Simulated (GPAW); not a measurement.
# 1T-TaSeTe monolayer: simulated STM images

What would a tunnelling microscope show on 1T-TaSeTe monolayer?

Method: GPAW, PAW setups; layer in a repeated cell with vacuum, relaxation of atoms and in-plane cell, in the first sound run; inputs show where later runs differ, in GPAW 26.7.0.

## Step 1: Starting point

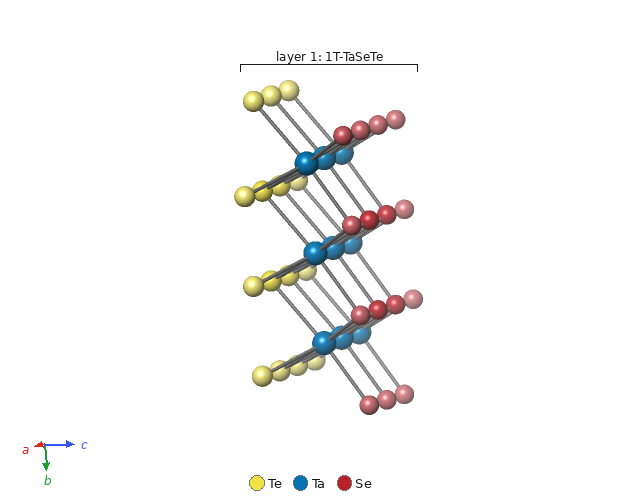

Start, viewed from the side, with the c axis across the page; tellurium yellow, tantalum blue, selenium red. 2×2×1 cells are drawn. Some periodic images of atoms are drawn too.

The cell holds 3 atoms: 1 Te, 1 Ta and 1 Se. Its edges and angles: a = 3.828 Å, b = 3.828 Å, c = 21.561 Å, α = 90.0°, β = 90.0°, γ = 120.0°. Vacuum lies along c.

Structure file:

```
Te Ta Se
1.0
     3.82764    0.00000    0.00000
    -1.91382    3.31484    0.00000
     0.00000    0.00000   21.56060
Te Ta Se
1 1 1
Direct
  0.66667 0.33333 0.41743
  0.00000 0.00000 0.50666
  0.33333 0.66667 0.58257
```

## Step 2: Relaxation

The atoms are relaxed first, since the surface dipole, and with it the work function, follows the positions of the outer layers.

run.py reads:

```python
import json
import numpy as np
from ase import Atoms
from ase.filters import FrechetCellFilter
from ase.optimize import BFGS
from gpaw import GPAW, PW

slab = Atoms(
    ['Te', 'Ta', 'Se'],
    positions=[
        [1.91382, 1.10495, 9.00000],
        [0.00000, 0.00000, 10.92387],
        [-0.00000, 2.20989, 12.56060]],
    cell=[[3.82764, 0.0, 0.0], [-1.91382, 3.31484, 0.0], [0.0, 0.0, 21.5606]],
    pbc=[True, True, True])

slab.calc = GPAW(mode=PW(600), xc='PBE', kpts={'size': (9, 9, 1), 'gamma': True},
                 occupations={'name': 'fermi-dirac', 'width': 0.05}, nbands='160%',
                 convergence={'density': 1e-05}, maxiter=200,
                 symmetry={'tolerance': 1e-3}, txt='slab.txt')
result = {}
# The in-plane cell is free; stress needs a cell that repeats along all three vectors
path = []
opt = BFGS(FrechetCellFilter(slab, mask=[1, 1, 0, 0, 0, 1]), maxstep=0.2)
opt.attach(lambda: path.append((slab.get_potential_energy(), slab.positions.tolist(), slab.get_forces().tolist())))
result['relaxed'] = bool(opt.run(fmax=0.02, steps=45))
result['path'] = path
result['cell'] = slab.cell.tolist()
print('in-plane lattice', slab.cell.cellpar().round(4)[[0, 1, 5]])
energy = slab.get_potential_energy()
fermi = slab.calc.get_fermi_level()
v = slab.calc.get_electrostatic_potential().mean((0, 1)) - fermi
n = slab.calc.get_pseudo_density().mean((0, 1))
L = slab.cell[2, 2]
z = np.arange(len(v)) * L / len(v)
low, high = slab.positions[:, 2].min(), slab.positions[:, 2].max()
below, above = np.interp([low - 6.8, high + 6.8], z, v)
slopes = [np.interp(x, z, np.gradient(v, z)) for x in (low - 6.8, high + 6.8)]
eps = np.array([[slab.calc.get_eigenvalues(k, s) for k in range(len(slab.calc.get_ibz_k_points()))]
                for s in range(slab.calc.get_number_of_spins())]) - fermi
top, bottom = eps[eps < 0].max(), eps[eps > 0].min()
dipole = slab.get_dipole_moment()[2]
print(f'energy {energy:.4f} eV, Fermi level {fermi:.4f} eV, dipole {dipole:.5f} e A')
print(f'potential 6.8 A off the faces, from the Fermi level: lower {below:.4f} eV, upper {above:.4f} eV')
print(f'slope of the potential there: lower {slopes[0]:.5f}, upper {slopes[1]:.5f} eV/A')
print(f'nearest levels on the mesh: {top:.4f} and {bottom:.4f} eV')
print('magnetic moment', round(slab.get_magnetic_moment(), 3))
result.update(energy=energy, fermi=fermi, dipole=dipole, below=below, above=above, slopes=slopes, edges=[top, bottom],
              z=z.tolist(), v=v.tolist(), n=n.tolist(), positions=slab.positions.tolist(),
              forces=slab.get_forces(apply_constraint=False).tolist(), moments=slab.get_magnetic_moments().tolist())
json.dump(result, open('result.json', 'w'))
```

Launch:

```console
OMP_NUM_THREADS=1 OPENBLAS_NUM_THREADS=1 python run.py
```

The log of the run:

```text
Step          Energy          fmax
BFGS:    0      -17.778067        1.810834
BFGS:    1      -17.914861        1.545959
BFGS:    2      -18.157471        0.799912
BFGS:    3      -18.179345        0.264349
BFGS:    4      -18.182903        0.238605
BFGS:    5      -18.201484        0.223008
BFGS:    6      -18.204009        0.119558
BFGS:    7      -18.204624        0.049103
BFGS:    8      -18.204675        0.024967
BFGS:    9      -18.204693        0.003843
in-plane lattice [  3.594    3.594  119.9999]
energy -18.1933 eV, Fermi level -0.7120 eV, dipole -0.03479 e A
potential 6.8 A off the faces, from the Fermi level: lower 4.4314 eV, upper 4.5476 eV
slope of the potential there: lower -0.02588, upper -0.02598 eV/A
nearest levels on the mesh: -0.0039 and 0.0633 eV
magnetic moment 0.0
```

The job ended after 3.9 min (1 thread of Intel Xeon 6975P-C (Granite Rapids), shared host; peak memory 0.37 GiB).

Numbers from this step:

```yaml
dipole_along_the_normal: -0.03479 e·Å
levels_nearest_the_fermi_level_on_the_mesh: -0.003903, 0.06331 eV from the Fermi level
```

The electrostatic potential energy of an electron (without an applied field's), less the Fermi level, planar mean by z:

```
z (Å)  electrostatic potential energy of an electron (without an applied field's), less the Fermi level, planar mean (eV)
    0                                                                                                                4.49
    1                                                                                                                4.46
    2                                                                                                                4.44
    3                                                                                                                4.41
    4                                                                                                                4.39
    5                                                                                                                4.36
    6                                                                                                                4.32
    7                                                                                                                4.10
    8                                                                                                               0.866
    9                                                                                                               -20.0
   10                                                                                                               -4.22
   11                                                                                                               -17.8
   12                                                                                                               -7.54
   13                                                                                                               -5.20
   14                                                                                                                4.17
   15                                                                                                                4.63
   16                                                                                                                4.63
   17                                                                                                                4.61
   18                                                                                                                4.58
   19                                                                                                                4.56
   20                                                                                                                4.53
   21                                                                                                                4.50
```

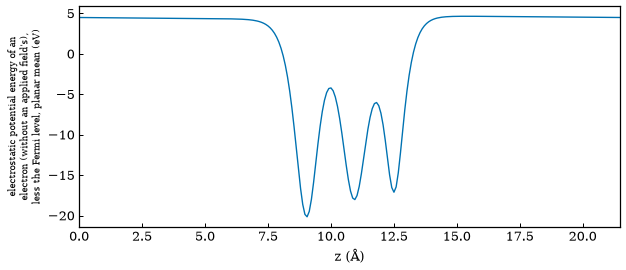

Electrostatic potential energy of an electron (without an applied field's), less the Fermi level, planar mean, plotted against z.

The pseudo valence density, planar mean oscillates, so the rows of the table below give means over windows of 1 Å about each position, cut where the curve ends. Its maxima inside the range that stand out by 2 % of the span (Å: e/Å³): 8.5: 0.284, 9.7: 0.358, 10.9: 1.03, 12.9: 0.331. Its minima: 9.0: 0.110, 10.0: 0.327, 12.6: 0.207.

Table of pseudo valence density, planar mean by z; means over each step:

```
z (Å)  pseudo valence density, planar mean (e/Å³)
    5                                      4.6e-5
    6                                      7.6e-4
    7                                      0.0130
    8                                       0.148
    9                                       0.212
   10                                       0.378
   11                                       0.814
   12                                       0.385
   13                                       0.244
   14                                      0.0388
   15                                     0.00183
   16                                      9.2e-5
```

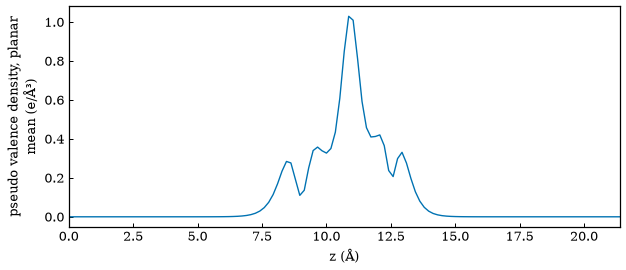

Pseudo valence density, planar mean against z.

The relaxation lowered the energy of the cell by 0.429 eV (energies extrapolated to zero smearing; the optimiser's log prints free energies). The largest force left on a free atom is 0.0038 eV/Å.

## Step 3: Plane waves, PBE

The work function is the vacuum plateau of the electrostatic potential less the Fermi level; a dipole layer lets the two faces have plateaus of their own.

This step: GPAW, PAW setups; slab in vacuum (GPAW 26.7.0).

The cell differs from the one that the last finished run ended in (c 21.561 → 21.481 Å).

run.py reads:

```python
import json
import numpy as np
from ase import Atoms
from ase.dft.stm import STM
from gpaw import GPAW, PW

slab = Atoms(
    ['Te', 'Ta', 'Se'],
    positions=[
        [1.79701, 1.03751, 9.00000],
        [0.00000, -0.00000, 10.89724],
        [0.00000, 2.07501, 12.48082]],
    cell=[[3.59402, -0.0, 0.0], [-1.79701, 3.11252, 0.0], [0.0, 0.0, 21.4808]],
    pbc=[True, True, False])

slab.calc = GPAW(mode=PW(400), xc='PBE', kpts={'size': (9, 9, 1), 'gamma': True},
                 occupations={'name': 'fermi-dirac', 'width': 0.05}, nbands='160%',
                 convergence={'density': 1e-05}, maxiter=200,
                 poissonsolver={'dipolelayer': 'xy'},
                 symmetry={'tolerance': 1e-3}, txt='slab.txt')
result = {}
energy = slab.get_potential_energy()
fermi = slab.calc.get_fermi_level()
v = slab.calc.get_electrostatic_potential().mean((0, 1)) - fermi
n = slab.calc.get_pseudo_density().mean((0, 1))
L = slab.cell[2, 2]
z = np.arange(len(v)) * L / len(v)
low, high = slab.positions[:, 2].min(), slab.positions[:, 2].max()
below, above = np.interp([low - 6.8, high + 6.8], z, v)
slopes = [np.interp(x, z, np.gradient(v, z)) for x in (low - 6.8, high + 6.8)]
eps = np.array([[slab.calc.get_eigenvalues(k, s) for k in range(len(slab.calc.get_ibz_k_points()))]
                for s in range(slab.calc.get_number_of_spins())]) - fermi
top, bottom = eps[eps < 0].max(), eps[eps > 0].min()
dipole = slab.get_dipole_moment()[2]
print(f'energy {energy:.4f} eV, Fermi level {fermi:.4f} eV, dipole {dipole:.5f} e A')
print(f'potential 6.8 A off the faces, from the Fermi level: lower {below:.4f} eV, upper {above:.4f} eV')
print(f'slope of the potential there: lower {slopes[0]:.5f}, upper {slopes[1]:.5f} eV/A')
print(f'nearest levels on the mesh: {top:.4f} and {bottom:.4f} eV')
print('magnetic moment', round(slab.get_magnetic_moment(), 3))
result.update(energy=energy, fermi=fermi, dipole=dipole, below=below, above=above, slopes=slopes, edges=[top, bottom],
              z=z.tolist(), v=v.tolist(), n=n.tolist(), positions=slab.positions.tolist(),
              forces=slab.get_forces(apply_constraint=False).tolist(), moments=slab.get_magnetic_moments().tolist())

# Images need the states of the whole zone, up to time reversal
slab.calc = slab.calc.fixed_density(symmetry={'point_group': False}, txt='states.txt', nbands='280%',
                                    convergence={'bands': 'CBM+2.3'})
stm = STM(slab)
result['stm'] = []
for bias in [-1.5, 2.0]:
    height = high + 3.5
    current = stm.get_averaged_current(bias, height)
    x, y, h = stm.scan(bias, current)
    i, f = divmod(height / L * stm.ldos.shape[2], 1)
    I = abs((1 - f) * stm.ldos[:, :, int(i)] + f * stm.ldos[:, :, int(i) + 1])
    print(f'bias {bias} V: mean current at 3.5 A {current:.4e}, corrugation {np.ptp(h):.4f} A')
    result['stm'].append(dict(bias=bias, current=current, h=(h - high).tolist(), I=I.tolist()))
json.dump(result, open('result.json', 'w'))
```

The log of the run:

```text
energy -18.1636 eV, Fermi level -0.7002 eV, dipole -0.02548 e A
potential 6.8 A off the faces, from the Fermi level: lower 4.2889 eV, upper 4.6971 eV
slope of the potential there: lower 0.00004, upper -0.00004 eV/A
nearest levels on the mesh: -0.0042 and 0.0640 eV
magnetic moment 0.0
bias -1.5 V: mean current at 3.5 A 7.6418e-06, corrugation 0.6233 A
bias 2.0 V: mean current at 3.5 A 7.6738e-05, corrugation 0.1887 A
```

Elapsed: 57 s, on 1 thread; peak memory 0.38 GiB.

Numbers from this step:

```
dipole along the normal                    : -0.02548 e·Å
levels nearest the Fermi level on the mesh : -0.004156, 0.06400 eV from the Fermi level
upper work function                        : 4.697 eV
lower work function                        : 4.289 eV
corrugation -1.5                           : 0.6233 Å
corrugation 2                              : 0.1887 Å
```

Table of electrostatic potential energy of an electron (without an applied field's), less the Fermi level, planar mean by z:

```
z (Å)  electrostatic potential energy of an electron (without an applied field's), less the Fermi level, planar mean (eV)
    0                                                                                                                4.49
    2                                                                                                                4.29
    4                                                                                                                4.29
    6                                                                                                                4.28
    8                                                                                                               0.492
   10                                                                                                               -4.33
   12                                                                                                               -8.16
   14                                                                                                                4.24
   16                                                                                                                4.70
   18                                                                                                                4.70
   20                                                                                                                4.70
```

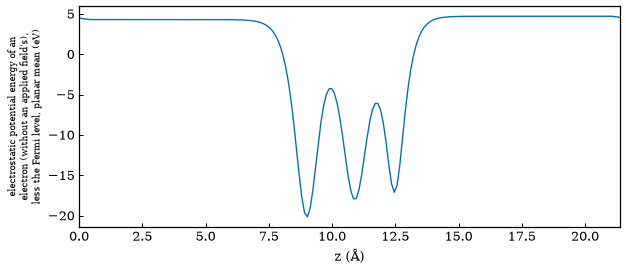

Electrostatic potential energy of an electron (without an applied field's), less the Fermi level, planar mean, plotted against z.

The pseudo valence density, planar mean oscillates, so the rows of the table below give means over windows of 2 Å about each position, cut where the curve ends. Its maxima inside the range that stand out by 2 % of the span (Å: e/Å³): 8.4: 0.276, 9.7: 0.355, 11.0: 1.04, 12.9: 0.333. Its minima: 9.0: 0.107, 9.9: 0.330, 12.5: 0.202.

The pseudo valence density, planar mean by z; means over each step:

```
z (Å)  pseudo valence density, planar mean (e/Å³)
    4                                      7.3e-6
    6                                     0.00191
    8                                       0.133
   10                                       0.474
   12                                       0.439
   14                                      0.0686
   16                                      2.0e-4
   18                                           0
```

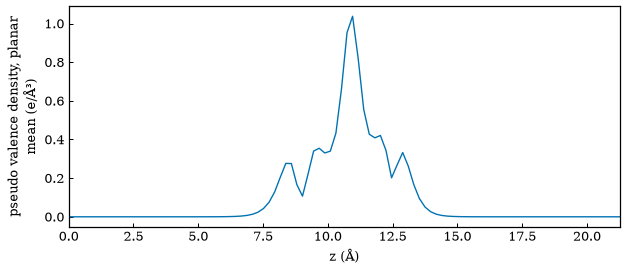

Pseudo valence density, planar mean against z.

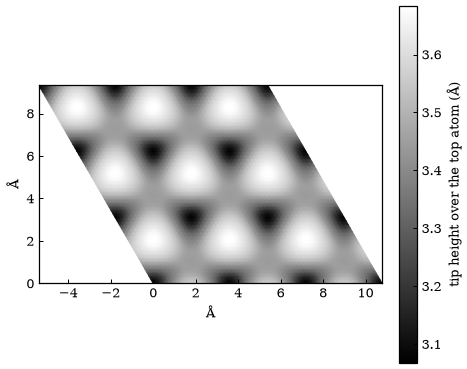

Tip height over the top atom over a1 and a2. Sample bias -1.5 V, constant current at the mean current 3.5 Å over the top atom. The cell is repeated, with its origin at the lower left corner.

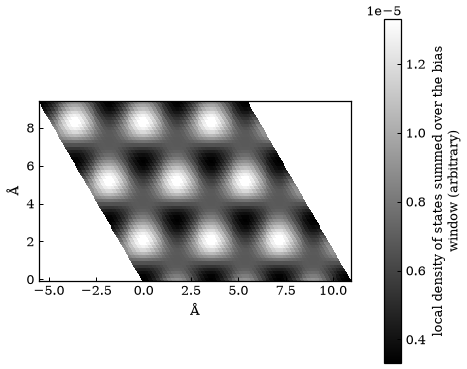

Local density of states summed over the bias window over a1 and a2. Sample bias -1.5 V, constant height 3.5 Å over the top atom. The cell is repeated, with its origin at the lower left corner.

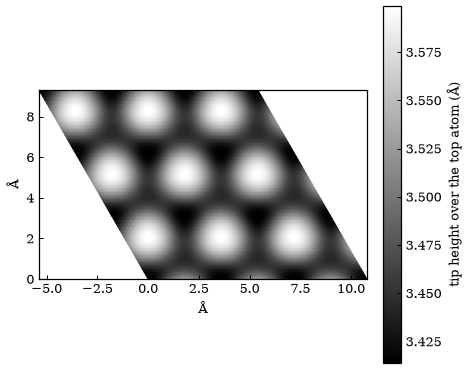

Tip height over the top atom over a1 and a2. Sample bias 2 V, constant current at the mean current 3.5 Å over the top atom. The cell is repeated, with its origin at the lower left corner.

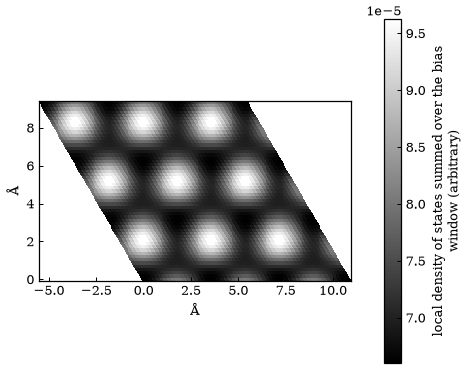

Local density of states summed over the bias window over a1 and a2. Sample bias 2 V, constant height 3.5 Å over the top atom. The cell is repeated, with its origin at the lower left corner.

The potential is flat to 4.4e-5 eV/Å where it is read, so the vacuum is wide enough.

## Step 4: Summary of results

* work function, upper and lower face: 4.697 and 4.289 eV
* dipole along the normal: -0.0255 e Å
* corrugation at -1.5 V: 0.623 Å
* corrugation at 2 V: 0.189 Å

What this shows: The corrugation at constant current is largest at -1.5 V, where the tip height varies by 0.62 Å over the cell. Negative sample bias images filled states, positive bias empty ones. The two faces differ by 0.41 eV, the step that the slab's dipole makes (e p/(ε0 A) gives 0.41 eV), so the dipole layer is needed. The images are of Tersoff-Hamann type: an s-wave tip, no tip-sample forces, heights closer than in a microscope. The starting lattice was a guess from atomic radii; the relaxation moved it by -6 %. The relaxation of atoms and cell ran in a fully periodic cell without the dipole layer, so the atoms of this polar layer felt a small spurious field. The cell holds an odd number of electrons, so without spin polarisation it must come out metallic and without a moment, whatever its true state. The layer's cell and atoms come from the relaxation; spin-orbit coupling and temperature are left out.

[Logs are printed without paths, hosts, clocks, repeated set-up lines and the standing remarks that a program may print on its own settings, such as how far it seeks lower states.]

[Hosts, paths, dates, database ids (printed as entryN), source tags and the programs' standing remarks are cut or masked in the printed files.]
